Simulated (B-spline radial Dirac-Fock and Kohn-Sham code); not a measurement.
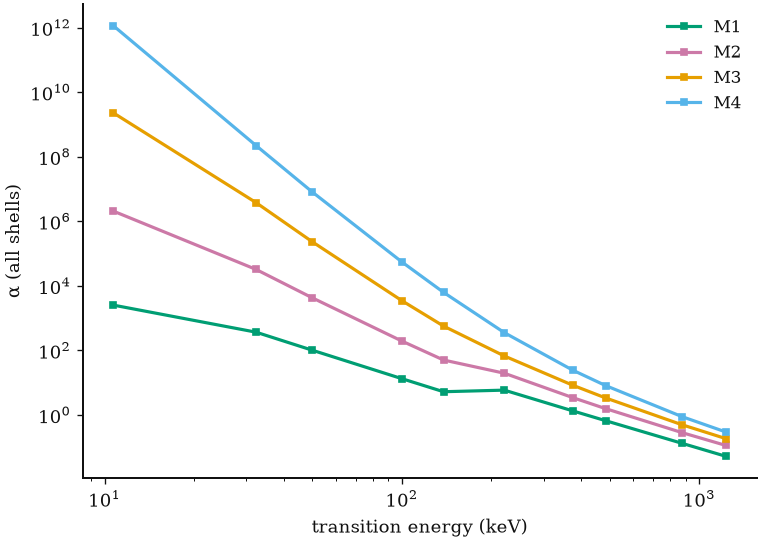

Figure. Total internal conversion coefficients against transition energy, at the marked points and joined by straight lines (also across edges). The total sums all shells and leaves out internal pair formation. Species: nobelium (Z = 102). The calculation used a Dirac–Hartree–Slater potential of the neutral atom, no hole, surface-current nucleus (a radial B-spline solver).

Summarise the result.

M1 goes from 2540 at 10.7 keV to 0.0524 at 1230 keV; M2 goes from 2.07 × 10⁶ at 10.7 keV to 0.114 at 1230 keV; M3 goes from 2.29 × 10⁹ at 10.7 keV to 0.185 at 1230 keV; M4 goes from 1.15 × 10¹² at 10.7 keV to 0.297 at 1230 keV.
